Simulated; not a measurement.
**NaYTeS (built on the sites of a database entry of NaYS2): phonon inputs changed**

Aim: a phonon run on NaYTeS (built on the sites of a database entry of NaYS2) at the usual settings, then tests of other inputs against it.

Main program and level: unnamed code; DFT PBE+D3(BJ), scalar-relativistic, plane waves, PAW.

The structure was built from a prototype and need not be the compound's stable phase.

In doubt: the program warns that the response may not be converged on this k-mesh, which bears on the force constants and all frequencies.

### Step 1. Starting point

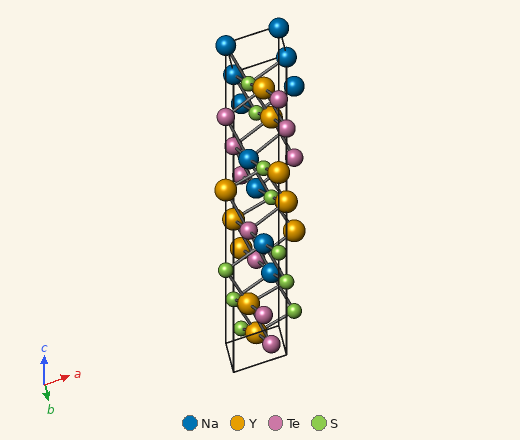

Start, viewed from a free direction; sodium blue, yttrium orange, tellurium pink, sulfur green. 1×2×1 cells are drawn. This picture shows the conventional cell, with its axes. Bonds to atoms that aren't drawn are left out. Some periodic images of atoms are drawn too.

### Step 2. Linear response at the zone centre

The cell comes from relaxations at this level that are not shown. The zone centre comes first: it holds the modes that light can see, as far as symmetry allows. The response to a homogeneous field gives the Born charges and the dielectric tensor, and its change with displacement the Raman tensors.

File input.yaml:

```yaml
crystal:
  lattice:
    - [2.0652939923, 1.1923980424, 6.9865904464]
    - [-2.0652939923, 1.1923980424, 6.9865904464]
    - [0.0, -2.3847960848, 6.9865904464]
  atoms:
    - { symbol: Na, position: [0.0079661827, 0.0079661827, 0.0079661827] }
    - { symbol: "Y", position: [0.4895830921, 0.4895830921, 0.4895830921] }
    - { symbol: Te, position: [0.2458510347, 0.2458510347, 0.2458510347] }
    - { symbol: S, position: [0.7565996905, 0.7565996905, 0.7565996905] }
kpoints:
  mp_grid: { grid: [6, 6, 6] }
hamiltonian:
  xc: pbe
  dispersion: d3bj
scf:
  occupations: { method: fixed }
output:
  eigenvalues: true
phonons:
  method: dfpt
  dielectric: true
  rigid_motions: translations
  raman: true
```

On the command line:

```
> dft run input.yaml --threads 8 --pin off --max-ram 14336MiB --backend cpu --events-out ev --progress --plain --runs-dir out
```

Numbers of over 12 decimals in the logs are rounded to 6 here.

What it wrote:

```text
Engine: dft, aarch64-unknown-linux-gnu
Pseudopotentials: kind: paw
Pseudopotential: Na, paw, valence charge 9, recommended cutoff 420 eV (normal), Na.paw
Pseudopotential: Y, paw, valence charge 11, recommended cutoff 420 eV (normal), Y.paw
Pseudopotential: Te, paw, valence charge 16, recommended cutoff 420 eV (normal), Te.paw
Pseudopotential: S, paw, valence charge 6, recommended cutoff 420 eV (normal), S.paw
Functional definition: PBE
  parameter kappa = 0.804
  parameter beta = 0.066725
  exchange = pbe_x(kappa = kappa, mu = beta*pi^2/3)
  correlation = pbe_c(beta = beta)
Crystal: 4 atoms, lattice volume = 103.233 Å³
Basis set: ecut = 420 eV, 1991 PW (Γ), exchange–correlation on 100×100×100 points (8 copies of the dense FFT grid, shifted against one another)
Bands: 26, of which v1, the nominal top of the filled ones, is band 21 counted from 1 (20 counted from 0)
Symmetry: 6 space group operations
k-points: 68 of 216 (irreducible under 2 space group operations, time reversal used)
Non-local potential: Na, projectors of the file, l = 0: 3, l = 1: 2, l = 2: 1
Non-local potential: Y, projectors of the file, l = 0: 3, l = 1: 2, l = 2: 2, l = 3: 1
Non-local potential: Te, projectors of the file, l = 0: 2, l = 1: 2, l = 2: 2, l = 3: 2
Non-local potential: S, projectors of the file, l = 0: 2, l = 1: 2, l = 2: 2
PAW form: soft (Blöchl's): semilocal exchange-correlation on the pseudo side does not see the compensation charge
PAW one-centre angular grid: Na, 110 points (default); XC on 64 Gauss nodes
PAW one-centre angular grid: Y, 590 points (default); XC on 64 Gauss nodes
PAW one-centre angular grid: Te, 590 points (default); XC on 64 Gauss nodes
PAW one-centre angular grid: S, 110 points (default); XC on 64 Gauss nodes
Initial density: superposition of atomic densities (neutral atoms: chi_scale 0, normalization atom), corrected by the library's trained network
Initial wavefunctions: pseudopotential atomic-orbital guess
Functional: x = pbe(κ = 0.804, μ = 0.219515), c = pbe(β = 0.066725)
SCF iter   1: F=—  HF=-13224.733350 eV  |F-HF|=—  |Δ(HF+E_count)|=         —  Δρ=1.30e-3  dr2=5.69e-3  ethr=1.77e-3  ⟨swp⟩=5.0  Hψ=6872  notcnv=0  defer=159
preconditioner: auto → Resta (q_TF=auto, 2.349 Å⁻¹)  ε∞=4.4  [insulator: Δε(μ)=1.091 eV  Ē_g=7.896 eV  n_scr=28 (ndim 8)  ℏωp=14.6 eV  f_vac=0.002  ε∞_Penn≈4.4]
SCF iter   2: F=—  HF=-13224.730510 eV  |F-HF|=—  |Δ(HF+E_count)|=   2.84e-3  Δρ=7.04e-4  dr2=1.31e-3  ethr=1.36e-5  ⟨swp⟩=2.9  Hψ=3537  notcnv=0  defer=204
SCF iter   3: F=—  HF=-13224.730322 eV  |F-HF|=—  |Δ(HF+E_count)|=   1.89e-4  Δρ=3.11e-4  dr2=2.08e-4  ethr=3.13e-6  ⟨swp⟩=3.0  Hψ=3128  notcnv=0  defer=204
SCF iter   4: F=—  HF=-13224.730292 eV  |F-HF|=—  |Δ(HF+E_count)|=   3.00e-5  Δρ=1.16e-4  dr2=2.39e-5  ethr=4.94e-7  ⟨swp⟩=2.1  Hψ=2104  notcnv=0  defer=203
SCF iter   5: F=—  HF=-13224.730294 eV  |F-HF|=—  |Δ(HF+E_count)|=   2.28e-6  Δρ=2.83e-5  dr2=1.17e-6  ethr=5.68e-8  ⟨swp⟩=2.0  Hψ=2256  notcnv=0  defer=79
SCF iter   6: F=—  HF=-13224.730355 eV  |F-HF|=—  |Δ(HF+E_count)|=   6.09e-5  Δρ=8.37e-6  dr2=1.35e-7  ethr=2.79e-9  ⟨swp⟩=2.2  Hψ=2989  notcnv=0  defer=68
SCF iter   7: F=—  HF=-13224.730355 eV  |F-HF|=—  |Δ(HF+E_count)|=   3.82e-8  Δρ=2.65e-6  dr2=9.99e-9  ethr=3.22e-10  ⟨swp⟩=2.0  Hψ=2966  notcnv=0  defer=68
SCF iter   8: F=—  HF=-13224.730355 eV  |F-HF|=—  |Δ(HF+E_count)|=   5.57e-9  Δρ=7.13e-7  dr2=5.80e-10  ethr=2.38e-11  ⟨swp⟩=2.0  Hψ=2992  notcnv=0  defer=68
SCF iter   9: F=-13224.730355 eV  HF=-13224.730355 eV  |F-HF|=1.46e-11  |Δ(HF+E_count)|=  3.46e-10  Δρ=2.42e-7  dr2=6.73e-11  ethr=1.00e-12  ⟨swp⟩=13.9  Hψ=11802  notcnv=0
SCF 1 converged in 9 iterations: F = -13224.730355 eV  dr2 = 6.73e-11
  greatest PAW one-centre occupation: 0.999 electrons in one spin orbital (limit 2), on the Na atom at site 0 (counted from 0), in its partial waves of l = 0
NSCF: frozen V_eff on 5 k-points
DFPT response loops at Γ: preconditioner auto → Resta (q_TF=auto, 2.349 Å⁻¹)  ε∞=7.5 (no band partly filled); β = 1.00, the filter's whole step (`scf.mixing.beta` (0.50) is not read by the response loops at its default; to damp them type it under 1.00, their step now; it binds the ground state too); Broyden in place of MSR1
── the response to a field inside a basis, on 12×12×12 k-points: an SCF that follows is theirs, and a resumed run solves both again ──
Bands: 22, of which v1, the nominal top of the filled ones, is band 21 counted from 1 (20 counted from 0)
k-points: 182 of 1728 (time reversal used)
Initial density: handed on by an earlier stage of this run
Initial wavefunctions: pseudopotential atomic-orbital guess (no wavefunctions were taken with the density)
Eigensolver: Dense (182 Hₖ)
SCF iter   1: F=—  HF=-13224.728030 eV  |F-HF|=—  |Δ(HF+E_count)|=         —  Δρ=1.60e-4  dr2=5.06e-5  ethr=1.00e-1
preconditioner: auto → Resta (q_TF=auto, 2.349 Å⁻¹)  ε∞=6.2  [insulator: Δε(μ)=1.063 eV  Ē_g=6.427 eV  n_scr=28 (ndim 8)  ℏωp=14.6 eV  f_vac=0.002  ε∞_Penn≈6.2]
SCF iter   2: F=—  HF=-13224.728024 eV  |F-HF|=—  |Δ(HF+E_count)|=   6.62e-6  Δρ=8.38e-5  dr2=1.15e-5  ethr=1.20e-7
SCF iter   3: F=—  HF=-13224.728023 eV  |F-HF|=—  |Δ(HF+E_count)|=   6.85e-7  Δρ=2.10e-5  dr2=7.51e-7  ethr=2.74e-8
SCF iter   4: F=—  HF=-13224.728023 eV  |F-HF|=—  |Δ(HF+E_count)|=   9.60e-8  Δρ=5.37e-6  dr2=4.39e-8  ethr=1.79e-9
SCF iter   5: F=—  HF=-13224.728023 eV  |F-HF|=—  |Δ(HF+E_count)|=   2.06e-8  Δρ=1.15e-6  dr2=2.44e-9  ethr=1.05e-10
SCF iter   6: F=—  HF=-13224.728023 eV  |F-HF|=—  |Δ(HF+E_count)|=   1.14e-9  Δρ=4.14e-7  dr2=2.10e-10  ethr=5.80e-12
SCF iter   7: F=-13224.728023 eV  HF=-13224.728023 eV  |F-HF|=5.46e-12  |Δ(HF+E_count)|=  7.09e-11  Δρ=1.78e-7  dr2=3.11e-11  ethr=1.00e-12
SCF 1 converged in 7 iterations: F = -13224.728023 eV  dr2 = 3.11e-11
DFPT response loops at Γ: mixed as the last ones told, above
DFPT response loops at Γ: mixed as the last ones told, above
WARN: field response: the Raman tensors and χ⁽²⁾ stand inside a basis, whose 12×12×12 points do not settle the susceptibility there: take them as unconverged, whatever they are read to err by, and compare with a denser kpoints.mp_grid
WARN: field response: inside a basis, on 12×12×12 points, no mesh in reach settles it: take ε∞, Z* and everything formed from them with what they may err, as stated (eps_inf_uncertainty, zstar_uncertainty_e), and compare with field_mesh: kpoints on a denser kpoints.mp_grid
WARN: field response: ε∞ stands inside a basis, on 12×12×12 points; the force constants stand on the 6×6×6 k-mesh, whose period is 11.15 times the interband length at k = (0.0000, 0.0000, 0.0000), direct gap 2.165 eV, under 14: take them and everything formed from them as unconverged, and compare with a denser kpoints.mp_grid
SCF converged after 9 iterations
Free energy (F): -13224.730355 eV
Harris-Foulkes:  -13224.730355 eV  (|F-HF|=1.46e-11)
Internal energy: -13224.730355 eV  (E = F + TS)
E sigma→0 (E₀):  -13224.730355 eV
Fermi energy:    7.535782 eV
--- Per-component energies (eV) ---
  E_band       = -578.937922
  E_kinetic    = 716.070976
  E_local      = -3385.344629  (includes V_loc(G=0)·N_el)
  E_nonlocal   = -116.751711
  E_hartree    = 1565.237209
  E_xc         = -436.566701
  E_vxc        = -444.525654  (∫ρ·V_xc dr)
  E_paw        = -8351.696143  (= ΣΔE_a)
  E_vpaw       = -478.861088  (= ΣTr[D̂ρ^β])
  E_aug_tail   = -0.000229  (compensation charges beyond the density's cutoff)
  E_ewald      = -3214.308295
  E_disp       = -1.370831  (pairwise vdW)
  E_smearing   = -0.000000  (= −TS)
  E_closure    = 0.000000  (closes the sum)
  Σ components = -13224.730355   (vs F -13224.730355, Δ=0.00e0)
--- Band table (eV; the first three rows and the last of 68) ---
  k-point 0: bands = [... 17 lower, 4.8483, 6.6404, 7.5358, 7.5358, 9.7004, 9.7004, 9.9108, 10.3230, ... 1 higher]
  k-point 1: bands = [... 17 lower, 4.8712, 6.1449, 6.7126, 7.1621, 9.5035, 10.1888, 10.2327, 10.9264, ... 1 higher]
  k-point 2: bands = [... 17 lower, 4.8243, 4.8686, 6.0196, 6.7477, 9.1584, 10.7256, 10.9238, 11.6581, ... 1 higher]
  k-point 67: bands = [... 17 lower, 4.8754, 5.1152, 7.4348, 7.4348, 9.7313, 9.7313, 9.9730, 11.4913, ... 1 higher]
--- Phonons (Γ-DFPT): 8 representative perturbations + reference, on 68 of 216 k-points (Σ response iterations 25) ---
  k mesh reduced under 2 symmetry operations, with k and −k counted as one. Each operation leaves every solved perturbation unchanged. A smaller set is not considered because the run solves the response to a homogeneous field
  ASR residual: 2.190e-4 → 0.000e0 eV/Å²; symmetrization residual: 2.497e-5 eV/Å²
  pairwise dispersion correction: d3bj (s6 = 1.0, s8 = 0.7875, a1 = 0.4289, a2_bohr = 4.4407), with the weights of each atom's references fixed at the reference crystal's, and the forces and stress that the weights' published response gives there kept as a pressure on the atom's counted neighbours (hamiltonian.dispersion)
  ASR residual per site (eV/Å²): 2.02e-4 2.51e-5 2.19e-4 3.73e-5
  Γ frequencies (cm⁻¹): 0.00 0.00 0.00 114.66 114.66 132.06 132.06 163.47 189.20 198.23 198.23 241.14
  ε∞ (high-frequency dielectric tensor):
        7.779116     0.000000     0.000000
        0.000000     7.779116    -0.000000
        0.000000    -0.000000     5.344736
  ε⁰ (static dielectric tensor: ions relaxed, cell fixed):
       17.229708     0.000000    -0.000000
        0.000000    17.229708    -0.000000
       -0.000000    -0.000000     9.638743
  ε⁰ − ε∞ (ionic part):
        9.450593     0.000000    -0.000000
        0.000000     9.450593    -0.000000
       -0.000000    -0.000000     4.294008
  softest optical mode at Γ: 114.66 cm⁻¹; the repairs (sum rule, projections) moved no ω² at Γ by more than (2.44 cm⁻¹)²
  Born effective charges Z* (e; rows j = field, columns β = displacement):
    site 0:
         1.09082    0.00000    0.00000
         0.00000    1.09082   -0.00000
        -0.00000   -0.00000    1.73123
    site 1:
         4.34596    0.00000    0.00000
         0.00000    4.34596   -0.00000
         0.00000   -0.00000    1.93426
    site 2:
        -2.50519    0.00000    0.00000
         0.00000   -2.50519    0.00000
        -0.00000    0.00000   -1.61949
    site 3:
        -2.93158    0.00000   -0.00000
        -0.00000   -2.93158    0.00000
         0.00000    0.00000   -2.04599
  Z* charge neutrality: 2.784e-3 e pre-enforcement
  solved inside a basis spanned on kpoints, on 12×12×12 k-points, which do not settle them: ε∞ is read to err by 4.8e-2, Z* by 3.2e-2 e (field_mesh: kpoints solves on kpoints); Z* is corrected for what the basis lacks
  Raman tensors (in the event stream and the table raman_tensors.tsv): an entry may err by 1.3e1 Å², one of the second-order susceptibility by 4.3e1 pm/V (basis, points and sum rule); their sum over the sites missed zero by 6.869e-4 Å² ahead of its enforcement
  optical modes at Γ without the LO–TO term, one row a degenerate level:
      ω (cm⁻¹)  modes    IR ((D/Å)²/amu)  static Raman (Å⁴/amu)  depolarisation
        114.66      2             3.8404                48.9516           0.750
        132.06      2             1.1837                12.1205           0.750
        163.47      1             2.9145                32.0535           0.006
        189.20      1             1.9101               420.2253           0.016
        198.23      2            21.8049                21.5688           0.750
        241.14      1             2.6405               314.9623           0.134
  optical modes at Γ + LO–TO along q̂ = [1.0000, 0.0000, 0.0000]:
      ω (cm⁻¹)  modes    IR ((D/Å)²/amu)  static Raman (Å⁴/amu)  depolarisation
        114.66      1             1.9202                24.4758           0.750
        122.29      1             0.2019                 3.6634           0.750
        132.06      1             0.5918                 6.0603           0.750
        136.12      1             0.2392                 4.4821           0.750
        163.47      1             2.9145                32.0535           0.006
        189.20      1             1.9101               420.2253           0.016
        198.23      1            10.9024                10.7844           0.750
        241.14      1             2.6405               314.9623           0.134
        268.38      1            12.9734               314.7225           0.750
  optical modes at Γ + LO–TO along q̂ = [0.0000, 1.0000, 0.0000]:
      ω (cm⁻¹)  modes    IR ((D/Å)²/amu)  static Raman (Å⁴/amu)  depolarisation
        114.66      1             1.9202                24.4758           0.750
        122.29      1             0.2019                 3.6634           0.750
        132.06      1             0.5918                 6.0603           0.750
        136.12      1             0.2392                 4.4821           0.750
        163.47      1             2.9145                32.0535           0.006
        189.20      1             1.9101               420.2253           0.016
        198.23      1            10.9024                10.7844           0.750
        241.14      1             2.6405               314.9623           0.134
        268.38      1            12.9734               314.7225           0.750
  optical modes at Γ + LO–TO along q̂ = [0.0000, 0.0000, 1.0000]:
      ω (cm⁻¹)  modes    IR ((D/Å)²/amu)  static Raman (Å⁴/amu)  depolarisation
        114.66      2             3.8404                48.9516           0.750
        132.06      2             1.1837                12.1205           0.750
        175.25      1             0.2569               217.2846           0.008
        198.23      2            21.8049                21.5688           0.750
        207.83      1             1.1646               346.7094           0.022
        275.00      1             6.0436               377.3108           0.308
```

It took 7.7 min on 8 threads of Arm Neoverse V2, shared host; peak memory 3.6 GiB.

The column dr2 measures how far the density is from self-consistency, as an energy; F and HF (Harris–Foulkes) agree once it is small.

Numbers from this step:

* gap on the k-mesh: 1.053 eV
* volume per atom: 25.81 Å³
* sum-rule residual before enforcement: 2.19e-4 eV/Å²
* miss of the charge sum rule: 0.002784 e
* estimated error of the dielectric tensor: 0.04831
* estimated error of the Born charges: 0.03225 e
* point group: 3m
* highest optical mode at the zone centre (no LO-TO term): 241.1 cm⁻¹
* lowest optical zone-centre mode: 114.7 cm⁻¹
* mean high-frequency dielectric constant: 6.968
* largest Born charge (third of the trace): 3.542 e
* mean static dielectric constant: 14.70
* top of the zone-centre spectrum with the field: 275 cm⁻¹

Without the LO-TO term. Patterns of degenerate modes are one choice out of their space. The modes at Γ (shares of kinetic energy by element, %):

| mode | frequency (cm⁻¹) | symmetry | Na % | Y % | Te % | S % |
| --- | --- | --- | --- | --- | --- | --- |
| 1 | 0.0 | acoustic | 8 | 33 | 47 | 12 |
| 2 | 0.0 | acoustic | 8 | 33 | 47 | 12 |
| 3 | 0.0 | acoustic | 8 | 33 | 47 | 12 |
| 4 | 114.7 | E | 4 | 50 | 39 | 6 |
| 5 | 114.7 | E | 4 | 50 | 39 | 6 |
| 6 | 132.1 | E | 83 | 1 | 14 | 2 |
| 7 | 132.1 | E | 83 | 1 | 14 | 2 |
| 8 | 163.5 | A1 | 44 | 12 | 41 | 2 |
| 9 | 189.2 | A1 | 44 | 19 | 11 | 27 |
| 10 | 198.2 | E | 4 | 16 | 0 | 80 |
| 11 | 198.2 | E | 4 | 16 | 0 | 80 |
| 12 | 241.1 | A1 | 4 | 36 | 0 | 60 |

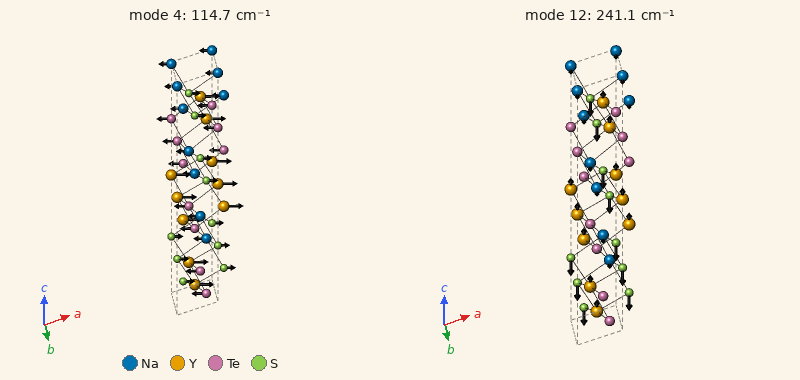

Displacement patterns of modes 4 and 12 at Γ; arrows are exaggerated. Bonds to atoms that aren't drawn are left out. 1×2×1 conventional cells are drawn. Some periodic images of atoms are drawn too.

Before it was imposed, the acoustic sum rule was missed by 2.2e-4 eV/Å² and the charge sum rule by 0.0028 e. Small misses are needed for a sound result but don't prove that mesh and cutoff are converged. The lowest optical mode is real, 115 cm⁻¹.

The log warns of the k mesh: “the force constants stand on the 6×6×6 k-mesh, whose period is 11.15 times the interband length at k = (0.0000, 0.0000, 0.0000), direct gap 2.165 eV, under 14: take them and everything formed from them as unconverged”.

(Part 1 of 2 ends here.)

[Logs are printed without paths, hosts, clocks, repeated set-up lines and the standing remarks that a program may print on its own settings, such as how far it seeks lower states.]

[Hosts, paths, dates, database ids (printed as entryN), source tags and the programs' standing remarks are cut or masked in the printed files.]
